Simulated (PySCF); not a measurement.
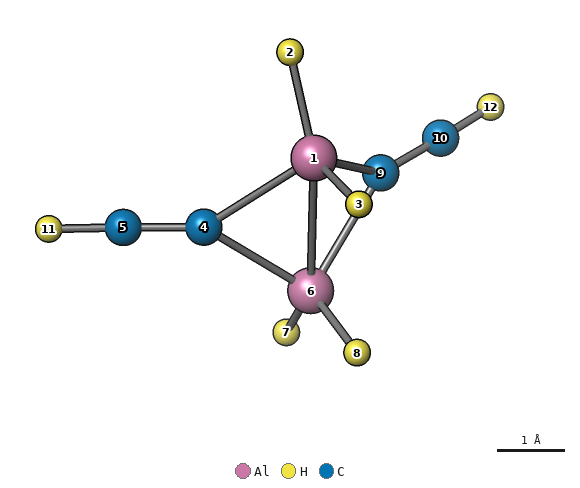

This is the input geometry for a relaxation of C$_{4}$H$_{6}$Al$_{2}$. Style: ball-and-stick. Shown from a free direction.

The start comes from GFN2-xTB. Its atoms were then displaced at random by about 0.03 Å.

The calculation used PBE0-D3(BJ)/def2-SVP geometry optimisation, gas phase (PySCF 2.14.0, density-fitted response routines).

```xyz
12

Al    0.6815    1.0701   -0.4556
H     0.0783    2.5758   -0.6867
H     2.0358    0.7988   -0.8480
C     0.2959    0.4233    1.4579
C     0.0699    0.7829    2.5889
Al    0.1175   -1.3363    0.3054
H    -0.8542   -2.3859    0.8775
H     1.6316   -1.7793   -0.0235
C    -0.6331   -0.2897   -1.3016
C    -1.3290   -0.4776   -2.3209
H    -0.0635    1.1384    3.6405
H    -1.9152   -0.6032   -3.1830
```

### What does the optimiser find from here?

H7 moves most after the best rigid fit: 1.14 Å. By element the largest moves are H 1.14 Å, C 0.68 Å, Al 0.48 Å. Among the contacts that change: Al1–Al6 2.586 → 2.834 Å, Al1–H3 1.436 → 1.584 Å, Al1–H2 1.638 → 1.586 Å, Al6–H7 1.540 → 1.584 Å. Bond angles that change, for instance: Al1–Al6–H7 151.7° → 117.2°, H2–Al1–Al6 144.7° → 117.1°, Al1–Al6–H8 89.5° → 116.1°. The energy falls by 14.8 kcal/mol in 15 geometry steps.

History of the run:

| step | E − E(0), kcal/mol |
| --- | --- |
| 0 | 0.00 |
| 1 | -9.63 |
| 2 | -10.97 |
| 3 | -12.21 |
| 4 | -12.77 |
| 5 | -13.41 |
| 6 | -13.83 |
| 7 | -14.13 |
| 8 | -14.34 |
| 9 | -14.53 |
| 10 | -14.69 |
| 11 | -14.76 |
| 12 | -14.78 |
| 13 | -14.79 |
| 14 | -14.80 |
| 15 | -14.81 |

Final geometry:

```xyz
12

Al    0.2806    1.3352   -0.4262
H    -0.9223    2.3659   -0.3582
H     1.7517    1.6432   -0.9275
C     0.4156    0.3954    1.4255
C     0.7320    0.6341    2.5868
Al   -0.2440   -1.3170    0.4223
H    -1.7119   -1.6396    0.9239
H     0.9738   -2.3281    0.3436
C    -0.3935   -0.3636   -1.4281
C    -0.7371   -0.6849   -2.5613
H     1.0073    0.8439    3.6080
H    -1.0365   -0.9672   -3.5579
```

The end point in the same view:

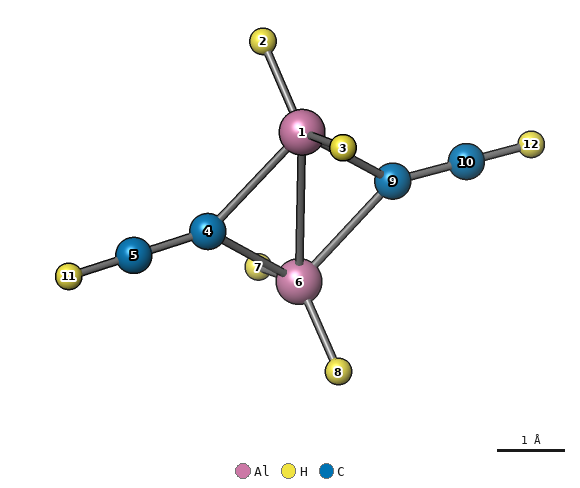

Time and hardware: the PBE0-D3(BJ)/def2-SVP geometry optimisation behind this (12 atoms in its input) took 89 s (wall time) on one thread of Arm Neoverse V2, with a peak memory of 0.46 GiB. The host was shared with other jobs, which can slow a run.
